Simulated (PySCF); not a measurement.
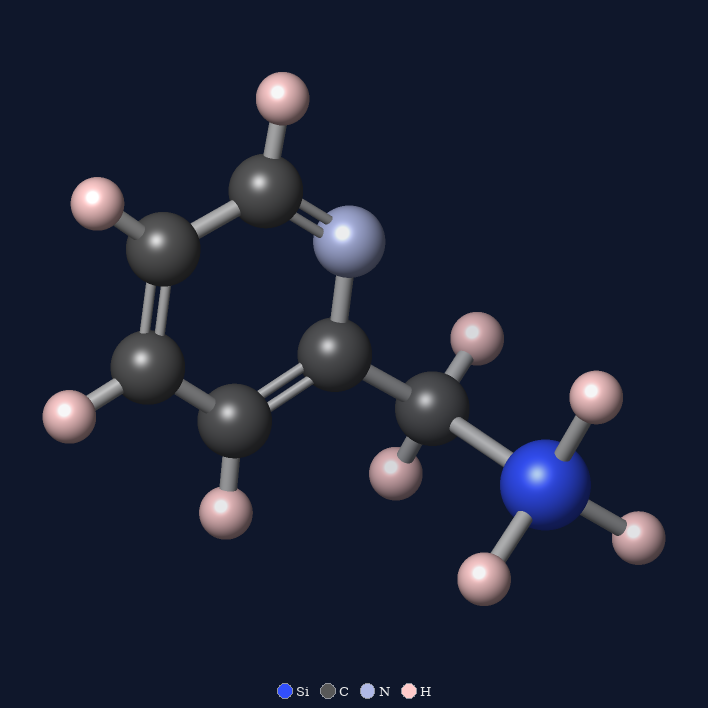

Rendered structure (ball-and-stick style). Double and triple bonds are drawn as two and three sticks.

The computed structure is the end point of a GFN2-xTB optimisation. No frequency run is at hand to confirm it as a minimum.

Which formula does it have?

C₆H₉NSi, 17 atoms: 6 carbon, 9 hydrogen, 1 nitrogen and 1 silicon.

Give the symmetry (Schoenflies symbol).

C1.

Does it have rings?

Independent rings (smallest set): 1 of 6 members, 1 of them aromatic.

Write the SMILES.

[SiH3]Cc1ccccn1

Name functional groups in it.

Among them: Si–H bond.

The parts below concern this one geometry. Atoms keep their numbers from picture to picture.

**Spin–spin coupling**

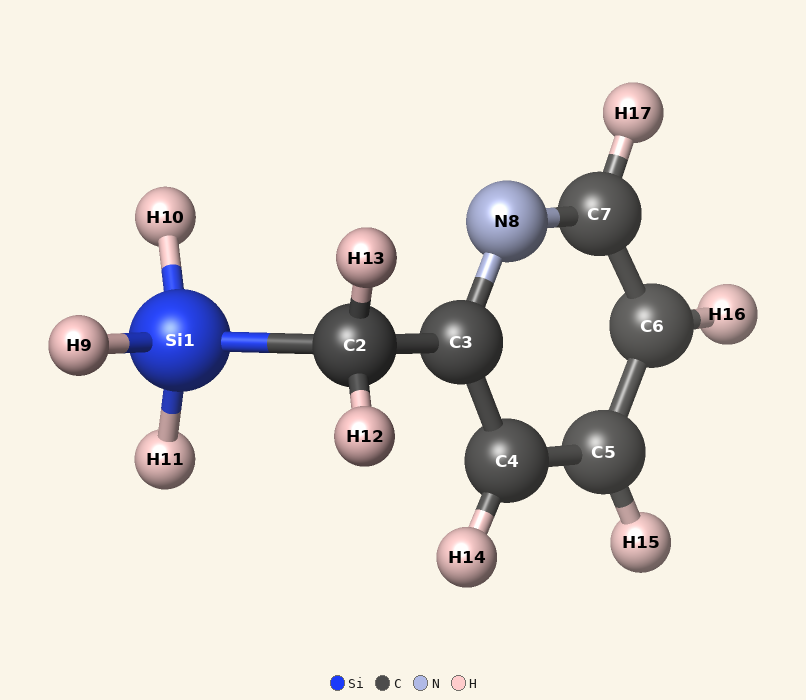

No frequency run is at hand to confirm it as a minimum. Method: B3LYP/pcJ-1 indirect spin-spin coupling, non-relativistic, gas phase (PySCF 2.14.0). Isotopes: 13C, 1H, 15N, 29Si.

Give the spin–spin coupling constants of these pairs, with the number of bonds between them: Si1/H10, C3/N8, Si1/H12, Si1/C3, C2/N8, N8/H17, Si1/C4, Si1/N8, C5/N8, N8/H14, N8/H16, N8/H13.

| pair | bonds apart | J (Hz) |
| --- | --- | --- |
| Si1, H10 | 1 | −224.5 |
| C3, N8 | 1 | −1.8 |
| Si1, H12 | 2 | 6.6 |
| Si1, C3 | 2 | 5.1 |
| C2, N8 | 2 | −11.7 |
| N8, H17 | 2 | −11.9 |
| Si1, C4 | 3 | −2.3 |
| Si1, N8 | 3 | 1.1 |
| C5, N8 | 3 | −3.2 |
| N8, H14 | 3 | −0.9 |
| N8, H16 | 3 | −1.4 |
| N8, H13 | 3 | −2.9 |

**Dipole moment**

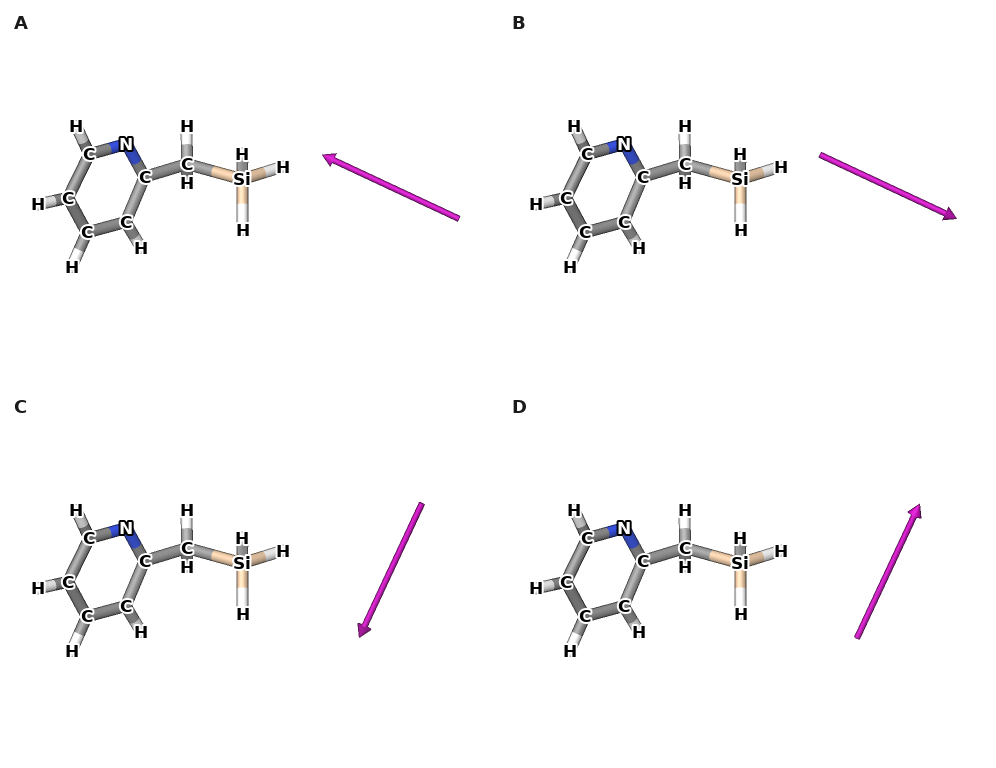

The same molecule four times, each with an arrow. No frequency run is at hand to confirm it as a minimum. Properties computed with B3LYP/pcJ-1, gas phase (PySCF 2.14.0).

Which arrow points along the dipole moment, from the negative to the positive end?

C. The dipole moment is 1.83 D.

**Quadrupole coupling**

No frequency run is at hand to confirm it as a minimum. Electric field gradients from the ground-state density, B3LYP/pcJ-1 (PySCF 2.14.0), non-relativistic apart from any core potentials.

Give the largest field-gradient component, the quadrupole coupling constant and the asymmetry for 14N at N8 (Q = 20.44 mb), 2H at H9 (Q = 2.86 mb), 2H at H10 (Q = 2.86 mb), 2H at H11 (Q = 2.86 mb), 2H at H12 (Q = 2.86 mb).

```tsv
atom	V_zz (a.u.)	e²qQ/h (MHz)	η
N8	−1.101	−5.29	0.30
H9	0.159	0.107	0.01
H10	0.162	0.109	0.00
H11	0.158	0.106	0.02
H12	0.302	0.203	0.06
```

The geometry is semi-empirical. Around Si such bond lengths and angles can be off by a tenth of an ångström or more and by several degrees, and values that hang on the shape move with them.

Run time: the B3LYP/pcJ-1 indirect spin-spin coupling run behind this (17 atoms in its input) needed 2.3 min of wall time on one thread (processor not recorded).
